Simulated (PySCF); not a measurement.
# C₂H₉NSi: core binding energies at several levels of theory

Aim: compute the core binding energies of C₂H₉NSi (`CCN[SiH3]`) at several levels, and see how far they spread and what each costs.

Programs: PySCF 2.14.0, with density-fitted response routines of our own. Each step states its level of theory. These are calculated values for one molecule in the gas phase, unless marked as measured. Atoms are numbered from 0 throughout.

### 1 The starting structure

13 atoms, charge 0, multiplicity 1; geometry from: GFN2-xTB. The atoms were then displaced at random by about 0.01 Å, so the start is not that level's minimum.

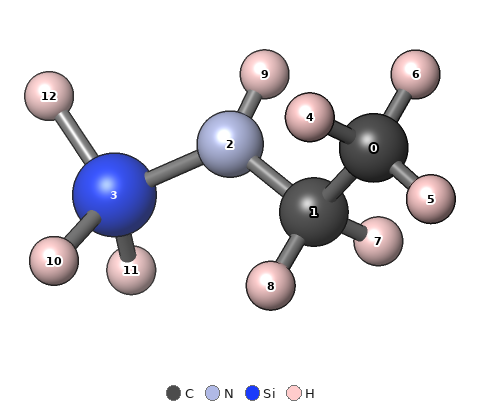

The starting geometry (carbon dark grey, nitrogen light blue, silicon blue, hydrogen pink), atoms numbered.

### 2 Relaxing the molecule at PBE0-D3(BJ)/def2-SVP

The job: settings as JSON, then the geometry in Å.

```
{"job": {"xc": "PBE0", "basis": "def2-SVP", "d3": "d3bj", "grid": 1, "shake": 0.01, "kind": "geom"}, "charge": 0, "multiplicity": 1}
C      1.960430     0.024470     0.216620
C      0.537300    -0.563730     0.268190
N     -0.414070     0.210310    -0.518860
Si    -2.033670     0.348490    -0.161610
H      1.910400     1.070130     0.557990
H      2.624280    -0.515590     0.828740
H      2.319690     0.047080    -0.810850
H      0.602680    -1.598470    -0.079780
H      0.183950    -0.562720     1.321640
H     -0.099880     0.287640    -1.461520
H     -2.163390     0.823860     1.230580
H     -2.828880    -0.906260    -0.253430
H     -2.593010     1.317900    -1.148030
```

Run with:

```bash
OMP_NUM_THREADS=1 python probes_run.py task.json out
```

One launch serves the whole session: the jobs run in the order shown.

What it wrote:

```text
step   0  E = -425.40187534  max force = 0.044658
step   1  E = -425.40775724  max force = 0.007359
step   2  E = -425.40794553  max force = 0.001431
step   3  E = -425.40797229  max force = 0.001219
step   4  E = -425.40798923  max force = 0.000235
step   5  E = -425.40799598  max force = 0.000187
optimisation converged
```

Wall time 32 s (1 thread of Arm Neoverse N1, shared host); peak memory 0.43 GiB.

Step by step:

```
step  energy from step 0 (eV)  largest force component (eV/Å)
   0                   0.0000                          2.2964
   1                  -0.1601                          0.3784
   2                  -0.1652                          0.0736
   3                  -0.1659                          0.0627
   4                  -0.1664                          0.0121
   5                  -0.1666                          0.0096
```

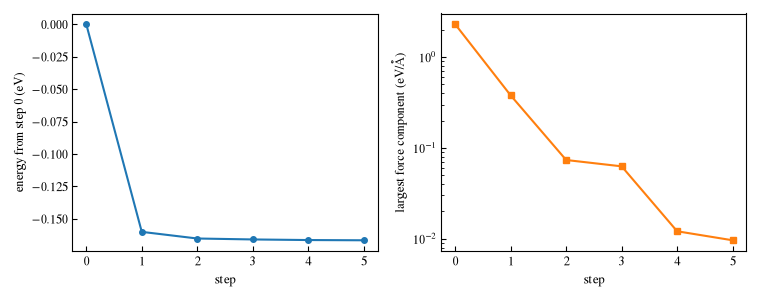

Energy and force, step by step.

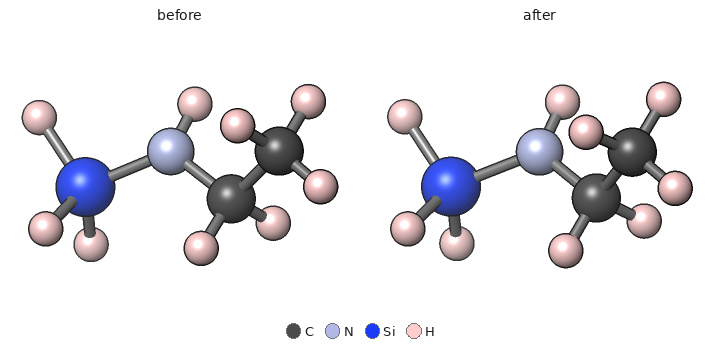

Before and after, at one scale.

Close pairs (by a distance rule), those that changed most:

```
   bond  before (Å)  after (Å)  change (Å)
 N2–Si3       1.664      1.728      +0.064
  C0–H5       1.052      1.101      +0.049
  C0–C1       1.541      1.519      -0.021
Si3–H10       1.477      1.496      +0.020
  N2–H9       0.997      1.014      +0.018
  C1–H7       1.094      1.109      +0.016
Si3–H11       1.488      1.504      +0.016
  C0–H6       1.089      1.102      +0.014
```

The next job starts from the end point, and lists it.

```csv
at the end point,value
point group (found at 0.08 Å tolerance),C1
"rotational constants (GHz, main isotopes)","20.142, 2.437, 2.394"
dipole moment (D),1.24
```

### 3 Core holes by ΔSCF: SCAN, X2C

The job: settings as JSON, then the geometry in Å.

```
{"job": {"kind": "xps"}, "charge": 0, "multiplicity": 1}
C      1.903362     0.169730     0.352095
C      0.582847    -0.575020     0.252304
N     -0.371232     0.104631    -0.595461
Si    -2.063022     0.252929    -0.275642
H      1.747603     1.182742     0.752401
H      2.614185    -0.362181     1.003488
H      2.372756     0.270547    -0.640368
H      0.771726    -1.614918    -0.084447
H      0.140810    -0.667962     1.259589
H     -0.055063     0.227308    -1.551440
H     -2.251468     0.747540     1.124006
H     -2.866963    -1.012587    -0.394315
H     -2.617447     1.231397    -1.259504
```

Level: delta-SCF UKS SCAN, pcX-2 on the ionised atom, pcseg-1 elsewhere, spin-free X2C.

What it wrote:

```text
ground state, core basis on atom 0 (C), 136 functions
  cycle   1  E = -426.33055577  |g| = 4.98e-01
  cycle   2  E = -426.24027450  |g| = 7.76e-01
  cycle   3  E = -426.38949466  |g| = 9.01e-02
  cycle   4  E = -426.39125567  |g| = 4.03e-02
  cycle   5  E = -426.39162310  |g| = 7.41e-03
  cycle   6  E = -426.39163586  |g| = 1.99e-03
  cycle   7  E = -426.39163562  |g| = 7.66e-04
  cycle   8  E = -426.39163565  |g| = 1.91e-04
  E(ground) = -426.43054246 Eh
hole in C 1s of atom 0
  cycle   1  E = -415.15596600  |g| = 1.50e+00
  cycle   2  E = -414.56933438  |g| = 1.76e+00
  cycle   3  E = -415.66839767  |g| = 3.32e-01
  cycle   4  E = -415.69760251  |g| = 1.83e-01
  cycle   5  E = -415.71196194  |g| = 4.62e-02
  cycle   6  E = -415.71279267  |g| = 8.83e-03
  cycle   7  E = -415.71282025  |g| = 6.02e-03
  cycle   8  E = -415.71283798  |g| = 1.41e-03
  cycle   9  E = -415.71284004  |g| = 7.03e-04
  cycle  10  E = -415.71284121  |g| = 1.70e-04
  E(ion) = -415.75064574 Eh   <S^2> = 0.7682   hole on atom = 1.000   binding energy = 290.615 eV
ground state, core basis on atom 1 (C), 136 functions
  cycle   1  E = -426.39298039  |g| = 5.85e-02
  cycle   2  E = -426.39294200  |g| = 2.29e-02
  cycle   3  E = -426.39297927  |g| = 1.96e-02
  cycle   4  E = -426.39307153  |g| = 1.63e-03
  cycle   5  E = -426.39307279  |g| = 5.73e-04
  cycle   6  E = -426.39307470  |g| = 3.78e-05
  E(ground) = -426.43163221 Eh
hole in C 1s of atom 1
  cycle   1  E = -415.11744595  |g| = 1.51e+00
  cycle   2  E = -414.24293394  |g| = 1.96e+00
  cycle   3  E = -415.63073806  |g| = 3.35e-01
  cycle   4  E = -415.67496661  |g| = 7.91e-02
  cycle   5  E = -415.67703639  |g| = 4.01e-02
  cycle   6  E = -415.67766837  |g| = 1.37e-02
  cycle   7  E = -415.67776755  |g| = 4.52e-03
  cycle   8  E = -415.67778793  |g| = 2.10e-03
  cycle   9  E = -415.67779025  |g| = 1.30e-03
  cycle  10  E = -415.67779311  |g| = 2.28e-04
  E(ion) = -415.71521109 Eh   <S^2> = 0.7722   hole on atom = 1.000   binding energy = 291.609 eV
ground state, core basis on atom 2 (N), 136 functions
  cycle   1  E = -426.40661646  |g| = 7.44e-02
  cycle   2  E = -426.40656691  |g| = 2.58e-02
  cycle   3  E = -426.40651900  |g| = 3.03e-02
  cycle   4  E = -426.40670357  |g| = 4.47e-03
  cycle   5  E = -426.40670879  |g| = 5.55e-04
  cycle   6  E = -426.40670870  |g| = 6.84e-05
  E(ground) = -426.44390363 Eh
hole in N 1s of atom 2
  cycle   1  E = -410.83883946  |g| = 1.87e+00
  cycle   2  E = -410.12911287  |g| = 2.12e+00
  cycle   3  E = -411.49532857  |g| = 3.87e-01
  cycle   4  E = -411.54398292  |g| = 9.39e-02
  cycle   5  E = -411.54752460  |g| = 3.89e-02
  cycle   6  E = -411.54827122  |g| = 6.60e-03
  cycle   7  E = -411.54829337  |g| = 1.71e-03
  cycle   8  E = -411.54829550  |g| = 6.37e-04
  cycle   9  E = -411.54829572  |g| = 1.79e-04
  E(ion) = -411.58419787 Eh   <S^2> = 0.7650   hole on atom = 1.000   binding energy = 404.353 eV
ground state, core basis on atom 3 (Si), 147 functions
  cycle   1  E = -426.48957147  |g| = 2.88e-01
  cycle   2  E = -426.48965219  |g| = 4.09e-02
  cycle   3  E = -426.48966002  |g| = 3.00e-02
  cycle   4  E = -426.48978163  |g| = 8.05e-03
  cycle   5  E = -426.48979549  |g| = 1.28e-03
  cycle   6  E = -426.48979763  |g| = 2.39e-04
  E(ground) = -426.48709158 Eh
hole in Si 1s of atom 3
  cycle   1  E = -357.56548987  |g| = 4.35e+00
  cycle   2  E = -357.76165618  |g| = 2.09e+00
  cycle   3  E = -358.33804824  |g| = 7.12e-01
  cycle   4  E = -358.55158551  |g| = 3.62e-01
  cycle   5  E = -358.60785593  |g| = 1.32e-01
  cycle   6  E = -358.61648433  |g| = 2.97e-02
  cycle   7  E = -358.61677415  |g| = 1.47e-02
  cycle   8  E = -358.61688602  |g| = 2.88e-03
  cycle   9  E = -358.61689047  |g| = 6.40e-04
  cycle  10  E = -358.61689127  |g| = 1.71e-04
  E(ion) = -358.62230411 Eh   <S^2> = 0.7522   hole on atom = 1.000   binding energy = 1846.695 eV
hole in Si 2p of atom 3
  cycle   1  E = -422.22686601  |g| = 1.23e+00
  cycle   2  E = -422.16519773  |g| = 1.04e+00
  cycle   3  E = -422.50289910  |g| = 2.82e-01
  cycle   4  E = -422.53585052  |g| = 1.41e-01
  cycle   5  E = -422.54473114  |g| = 4.07e-02
  cycle   6  E = -422.54554850  |g| = 1.11e-02
  cycle   7  E = -422.54560260  |g| = 3.67e-03
  cycle   8  E = -422.54560852  |g| = 5.69e-04
  cycle   9  E = -422.54560966  |g| = 1.43e-04
  E(ion) = -422.55446049 Eh   <S^2> = 0.7519   hole on atom = 1.003   binding energy = 107.012 eV
  2p3/2 = 106.823 eV   2p1/2 = 107.448 eV
```

It took 41 s on 1 thread of Arm Neoverse N1, shared host; peak memory 0.53 GiB.

The holes in one table. −ε is the ground-state orbital energy:

```
       hole  stands for                  environment  ΔSCF (eV; 2p as the shell's mean)  −ε (eV)   ⟨S²⟩
  C1s on C0          C0                methyl carbon                             290.61    273.4  0.768
  C1s on C1          C1          sp3 CH2 bonded to N                             291.61    274.5  0.772
  N1s on N2          N2  nitrogen bonded to C, Si, H                             404.35    385.5  0.765
Si1s on Si3         Si3     silicon bonded to N, 3 H                            1846.69   1793.3  0.752
Si2p on Si3         Si3     silicon bonded to N, 3 H                             107.03     96.1  0.752
```

With the spin-orbit splitting: Si3 2p3/2 106.82, 2p1/2 107.45 eV. The table gives each 2p level as the mean over the whole 2p shell (two parts 2p3/2, one part 2p1/2), which differs a little from the single hole in the log.

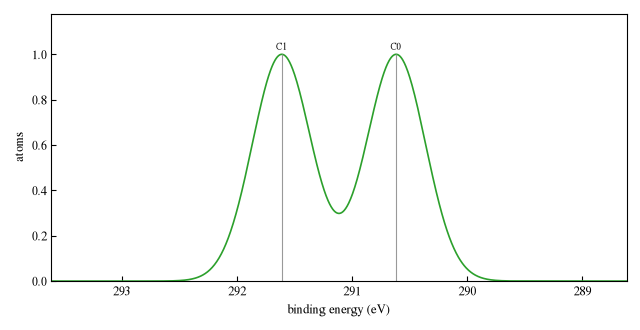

The C1s photoelectron lines, weighted by the number of atoms. Lines are broadened to a width of 0.60 eV (Gaussian).

### 4 X-ray photoelectron lines: B3LYP, X2C

The job, as its differences from that of step 3:

```diff
@@ -1,2 +1,2 @@
-{"job": {"kind": "xps"}, "charge": 0, "multiplicity": 1}
+{"job": {"kind": "xps", "xc": "B3LYP"}, "charge": 0, "multiplicity": 1}
 C      1.903362     0.169730     0.352095
```

With the program's defaults for keys left out, this is: delta-SCF UKS B3LYP, pcX-2 on the ionised atom, pcseg-1 elsewhere, spin-free X2C.

What it wrote:

```text
ground state, core basis on atom 0 (C), 136 functions
  cycle   1  E = -426.45520098  |g| = 4.25e-01
  cycle   2  E = -426.41272219  |g| = 6.03e-01
  cycle   3  E = -426.49781415  |g| = 6.65e-02
  cycle   4  E = -426.49865735  |g| = 3.04e-02
  cycle   5  E = -426.49886577  |g| = 3.87e-03
  cycle   6  E = -426.49886979  |g| = 1.14e-03
  cycle   7  E = -426.49886953  |g| = 2.71e-04
  E(ground) = -426.49885364 Eh
hole in C 1s of atom 0
  cycle   1  E = -415.26606941  |g| = 1.51e+00
  cycle   2  E = -414.82204843  |g| = 1.68e+00
  cycle   3  E = -415.78635827  |g| = 2.66e-01
  cycle   4  E = -415.80837877  |g| = 1.24e-01
  cycle   5  E = -415.81479682  |g| = 2.65e-02
  cycle   6  E = -415.81510105  |g| = 3.77e-03
  cycle   7  E = -415.81510938  |g| = 1.92e-03
  cycle   8  E = -415.81511230  |g| = 7.64e-04
  cycle   9  E = -415.81511328  |g| = 2.54e-04
  E(ion) = -415.81510572 Eh   <S^2> = 0.7599   hole on atom = 1.000   binding energy = 290.720 eV
ground state, core basis on atom 1 (C), 136 functions
  cycle   1  E = -426.49961247  |g| = 4.29e-02
  cycle   2  E = -426.49958768  |g| = 1.87e-02
  cycle   3  E = -426.49961700  |g| = 1.44e-02
  cycle   4  E = -426.49966550  |g| = 1.44e-03
  cycle   5  E = -426.49966684  |g| = 2.64e-04
  E(ground) = -426.49975142 Eh
hole in C 1s of atom 1
  cycle   1  E = -415.22766560  |g| = 1.51e+00
  cycle   2  E = -414.60467820  |g| = 1.83e+00
  cycle   3  E = -415.75016200  |g| = 2.74e-01
  cycle   4  E = -415.77975393  |g| = 5.62e-02
  cycle   5  E = -415.78083210  |g| = 2.73e-02
  cycle   6  E = -415.78116652  |g| = 5.47e-03
  cycle   7  E = -415.78118288  |g| = 1.81e-03
  cycle   8  E = -415.78118493  |g| = 9.39e-04
  cycle   9  E = -415.78118594  |g| = 2.51e-04
  E(ion) = -415.78127336 Eh   <S^2> = 0.7604   hole on atom = 1.000   binding energy = 291.665 eV
ground state, core basis on atom 2 (N), 136 functions
  cycle   1  E = -426.51229682  |g| = 5.38e-02
  cycle   2  E = -426.51222021  |g| = 2.74e-02
  cycle   3  E = -426.51224712  |g| = 2.52e-02
  cycle   4  E = -426.51237187  |g| = 2.18e-03
  cycle   5  E = -426.51237374  |g| = 2.88e-04
  E(ground) = -426.51248234 Eh
hole in N 1s of atom 2
  cycle   1  E = -410.95501426  |g| = 1.88e+00
  cycle   2  E = -410.38819857  |g| = 2.06e+00
  cycle   3  E = -411.62379223  |g| = 3.06e-01
  cycle   4  E = -411.65444582  |g| = 6.81e-02
  cycle   5  E = -411.65622065  |g| = 2.49e-02
  cycle   6  E = -411.65652474  |g| = 2.93e-03
  cycle   7  E = -411.65652969  |g| = 8.40e-04
  cycle   8  E = -411.65653093  |g| = 2.86e-04
  E(ion) = -411.65653412 Eh   <S^2> = 0.7586   hole on atom = 1.000   binding energy = 404.251 eV
ground state, core basis on atom 3 (Si), 147 functions
  cycle   1  E = -426.56958069  |g| = 1.66e-01
  cycle   2  E = -426.56966782  |g| = 4.30e-02
  cycle   3  E = -426.56970262  |g| = 3.02e-02
  cycle   4  E = -426.56984695  |g| = 1.05e-02
  cycle   5  E = -426.56987018  |g| = 7.54e-04
  cycle   6  E = -426.56986928  |g| = 1.63e-04
  E(ground) = -426.56991928 Eh
hole in Si 1s of atom 3
  cycle   1  E = -357.68369065  |g| = 4.39e+00
  cycle   2  E = -358.07441833  |g| = 1.97e+00
  cycle   3  E = -358.59214582  |g| = 5.76e-01
  cycle   4  E = -358.70837801  |g| = 3.04e-01
  cycle   5  E = -358.74861387  |g| = 9.10e-02
  cycle   6  E = -358.75265346  |g| = 1.29e-02
  cycle   7  E = -358.75271544  |g| = 5.74e-03
  cycle   8  E = -358.75273197  |g| = 5.81e-04
  cycle   9  E = -358.75273219  |g| = 1.68e-04
  E(ion) = -358.75278287 Eh   <S^2> = 0.7517   hole on atom = 1.000   binding energy = 1845.398 eV
hole in Si 2p of atom 3
  cycle   1  E = -422.31461117  |g| = 1.22e+00
  cycle   2  E = -422.35609898  |g| = 9.49e-01
  cycle   3  E = -422.61646904  |g| = 1.97e-01
  cycle   4  E = -422.63085514  |g| = 1.08e-01
  cycle   5  E = -422.63589779  |g| = 2.63e-02
  cycle   6  E = -422.63623545  |g| = 5.80e-03
  cycle   7  E = -422.63625318  |g| = 9.03e-04
  cycle   8  E = -422.63625329  |g| = 3.08e-04
  E(ion) = -422.63628325 Eh   <S^2> = 0.7521   hole on atom = 1.002   binding energy = 107.040 eV
  2p3/2 = 106.849 eV   2p1/2 = 107.469 eV
```

Run time: 44 s. Hardware: 1 thread of Arm Neoverse N1, shared host; peak memory 0.54 GiB.

The holes in one table. −ε is the ground-state orbital energy:

```csv
hole,stands for,environment,ΔSCF (eV; 2p as the shell's mean),−ε (eV),⟨S²⟩
C1s on C0,C0,methyl carbon,290.72,276.8,0.760
C1s on C1,C1,sp3 CH2 bonded to N,291.66,277.8,0.760
N1s on N2,N2,"nitrogen bonded to C, Si, H",404.25,389.2,0.759
Si1s on Si3,Si3,"silicon bonded to N, 3 H",1845.40,1802.9,0.752
Si2p on Si3,Si3,"silicon bonded to N, 3 H",107.06,98.7,0.752
```

With the spin-orbit splitting: Si3 2p3/2 106.85, 2p1/2 107.47 eV. The table gives each 2p level as the mean over the whole 2p shell (two parts 2p3/2, one part 2p1/2), which differs a little from the single hole in the log.

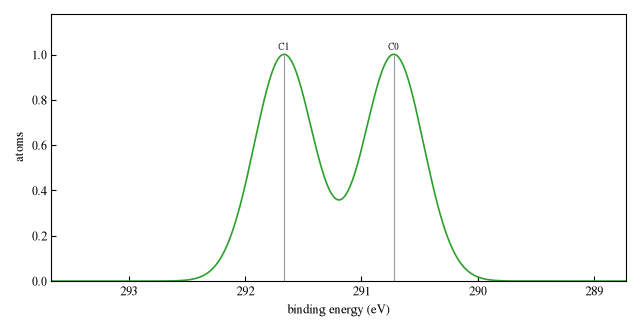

The C1s photoelectron lines, weighted by the number of atoms. Lines are broadened to a width of 0.60 eV (Gaussian).

### 5 X-ray photoelectron lines: PBE0, X2C

The job, as its differences from that of step 4:

```diff
@@ -1,2 +1,2 @@
-{"job": {"kind": "xps", "xc": "B3LYP"}, "charge": 0, "multiplicity": 1}
+{"job": {"kind": "xps", "xc": "PBE0"}, "charge": 0, "multiplicity": 1}
 C      1.903362     0.169730     0.352095
```

With the program's defaults for keys left out, this is: delta-SCF UKS PBE0, pcX-2 on the ionised atom, pcseg-1 elsewhere, spin-free X2C.

What it wrote:

```text
ground state, core basis on atom 0 (C), 136 functions
  cycle   1  E = -426.14435541  |g| = 3.62e-01
  cycle   2  E = -426.12592336  |g| = 4.63e-01
  cycle   3  E = -426.17559279  |g| = 5.15e-02
  cycle   4  E = -426.17607830  |g| = 2.45e-02
  cycle   5  E = -426.17621322  |g| = 2.88e-03
  cycle   6  E = -426.17621412  |g| = 8.09e-04
  cycle   7  E = -426.17621570  |g| = 2.06e-04
  E(ground) = -426.17624143 Eh
hole in C 1s of atom 0
  cycle   1  E = -414.96558865  |g| = 1.51e+00
  cycle   2  E = -414.65745440  |g| = 1.56e+00
  cycle   3  E = -415.48828644  |g| = 2.50e-01
  cycle   4  E = -415.50935993  |g| = 9.95e-02
  cycle   5  E = -415.51347207  |g| = 2.28e-02
  cycle   6  E = -415.51370441  |g| = 3.28e-03
  cycle   7  E = -415.51371350  |g| = 1.69e-03
  cycle   8  E = -415.51371605  |g| = 7.91e-04
  cycle   9  E = -415.51371646  |g| = 2.53e-04
  E(ion) = -415.51377022 Eh   <S^2> = 0.7630   hole on atom = 1.000   binding energy = 290.141 eV
ground state, core basis on atom 1 (C), 136 functions
  cycle   1  E = -426.17737610  |g| = 5.86e-02
  cycle   2  E = -426.17736595  |g| = 1.64e-02
  cycle   3  E = -426.17737211  |g| = 1.54e-02
  cycle   4  E = -426.17742791  |g| = 1.43e-03
  cycle   5  E = -426.17742789  |g| = 1.79e-04
  E(ground) = -426.17755702 Eh
hole in C 1s of atom 1
  cycle   1  E = -414.92687398  |g| = 1.51e+00
  cycle   2  E = -414.46148643  |g| = 1.69e+00
  cycle   3  E = -415.44985988  |g| = 2.65e-01
  cycle   4  E = -415.47769092  |g| = 5.22e-02
  cycle   5  E = -415.47862351  |g| = 2.57e-02
  cycle   6  E = -415.47892138  |g| = 4.82e-03
  cycle   7  E = -415.47893585  |g| = 1.83e-03
  cycle   8  E = -415.47893880  |g| = 9.49e-04
  cycle   9  E = -415.47893959  |g| = 2.46e-04
  E(ion) = -415.47908284 Eh   <S^2> = 0.7638   hole on atom = 1.000   binding energy = 291.120 eV
ground state, core basis on atom 2 (N), 136 functions
  cycle   1  E = -426.18998386  |g| = 7.39e-02
  cycle   2  E = -426.18993187  |g| = 2.66e-02
  cycle   3  E = -426.18992893  |g| = 2.74e-02
  cycle   4  E = -426.19007814  |g| = 2.44e-03
  cycle   5  E = -426.19007967  |g| = 2.35e-04
  E(ground) = -426.19020372 Eh
hole in N 1s of atom 2
  cycle   1  E = -410.64653194  |g| = 1.88e+00
  cycle   2  E = -410.21549917  |g| = 1.94e+00
  cycle   3  E = -411.32028280  |g| = 2.90e-01
  cycle   4  E = -411.34838426  |g| = 5.99e-02
  cycle   5  E = -411.34977437  |g| = 2.05e-02
  cycle   6  E = -411.34998073  |g| = 2.82e-03
  cycle   7  E = -411.34998663  |g| = 9.40e-04
  cycle   8  E = -411.34998782  |g| = 2.92e-04
  E(ion) = -411.35003548 Eh   <S^2> = 0.7607   hole on atom = 1.000   binding energy = 403.822 eV
ground state, core basis on atom 3 (Si), 147 functions
  cycle   1  E = -426.24610732  |g| = 2.10e-01
  cycle   2  E = -426.24612168  |g| = 3.82e-02
  cycle   3  E = -426.24602956  |g| = 3.91e-02
  cycle   4  E = -426.24632994  |g| = 7.28e-03
  cycle   5  E = -426.24633954  |g| = 4.67e-04
  E(ground) = -426.24639364 Eh
hole in Si 1s of atom 3
  cycle   1  E = -357.39228760  |g| = 4.38e+00
  cycle   2  E = -357.89504685  |g| = 1.84e+00
  cycle   3  E = -358.34474615  |g| = 4.96e-01
  cycle   4  E = -358.43150097  |g| = 2.51e-01
  cycle   5  E = -358.45929694  |g| = 7.00e-02
  cycle   6  E = -358.46167478  |g| = 9.59e-03
  cycle   7  E = -358.46171015  |g| = 3.98e-03
  cycle   8  E = -358.46171845  |g| = 4.74e-04
  E(ion) = -358.46177951 Eh   <S^2> = 0.7518   hole on atom = 1.000   binding energy = 1844.513 eV
hole in Si 2p of atom 3
  cycle   1  E = -422.00496317  |g| = 1.22e+00
  cycle   2  E = -422.09339863  |g| = 8.72e-01
  cycle   3  E = -422.31121139  |g| = 1.72e-01
  cycle   4  E = -422.32231751  |g| = 9.11e-02
  cycle   5  E = -422.32590586  |g| = 2.22e-02
  cycle   6  E = -422.32614505  |g| = 4.56e-03
  cycle   7  E = -422.32615615  |g| = 8.96e-04
  cycle   8  E = -422.32615636  |g| = 3.16e-04
  E(ion) = -422.32619609 Eh   <S^2> = 0.7526   hole on atom = 1.002   binding energy = 106.674 eV
  2p3/2 = 106.484 eV   2p1/2 = 107.101 eV
```

Wall time 42 s (1 thread of Arm Neoverse N1, shared host); peak memory 0.54 GiB.

The holes in one table. −ε is the ground-state orbital energy:

| hole | stands for | environment | ΔSCF (eV; 2p as the shell's mean) | −ε (eV) | ⟨S²⟩ |
| --- | --- | --- | --- | --- | --- |
| C1s on C0 | C0 | methyl carbon | 290.14 | 278.1 | 0.763 |
| C1s on C1 | C1 | sp3 CH2 bonded to N | 291.12 | 279.2 | 0.764 |
| N1s on N2 | N2 | nitrogen bonded to C, Si, H | 403.82 | 391.1 | 0.761 |
| Si1s on Si3 | Si3 | silicon bonded to N, 3 H | 1844.51 | 1806.6 | 0.752 |
| Si2p on Si3 | Si3 | silicon bonded to N, 3 H | 106.69 | 99.4 | 0.753 |

With the spin-orbit splitting: Si3 2p3/2 106.48, 2p1/2 107.10 eV. The table gives each 2p level as the mean over the whole 2p shell (two parts 2p3/2, one part 2p1/2), which differs a little from the single hole in the log.

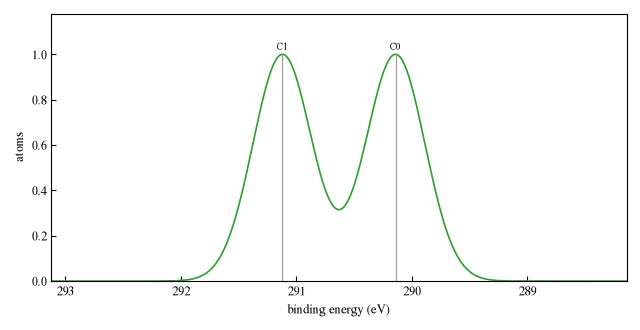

The C1s photoelectron lines, weighted by the number of atoms. Lines are broadened to a width of 0.60 eV (Gaussian).

(Continued in part 2 of 3.)
